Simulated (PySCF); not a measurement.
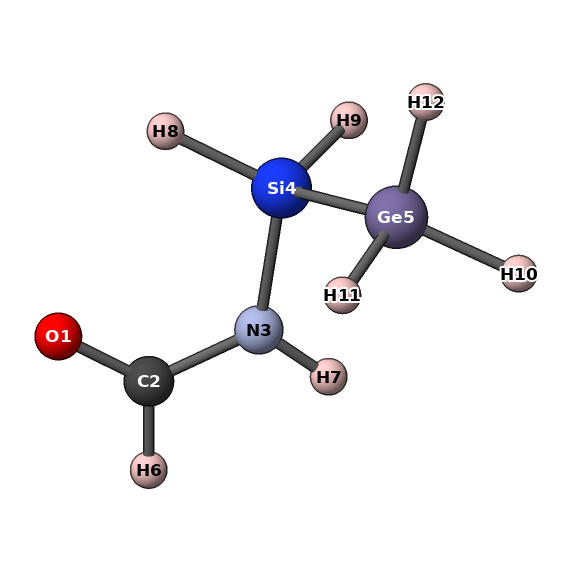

The questions are on isotropic NMR shieldings of the H atoms. Geometry: an image of a reaction path computed with GFN2-xTB, not a minimum. Method: GIAO PBE0/pcSseg-1 NMR shielding, non-relativistic, gas phase (PySCF 2.14.0).

List the isotropic NMR shieldings of the H atoms.

```json
{"atom": "H6", "σ (ppm)": "23.28"}
{"atom": "H7", "σ (ppm)": "27.95"}
{"atom": "H8", "σ (ppm)": "25.69"}
{"atom": "H9", "σ (ppm)": "26.87"}
{"atom": "H10", "σ (ppm)": "28.56"}
{"atom": "H11", "σ (ppm)": "28.57"}
{"atom": "H12", "σ (ppm)": "28.74"}
```

Cost: the PBE0/pcSseg-1 NMR shielding run behind this (12 atoms in its input) took 11 s on one thread of Arm Neoverse V2, with a peak memory of 0.77 GiB. The host was shared, so the time is rough.
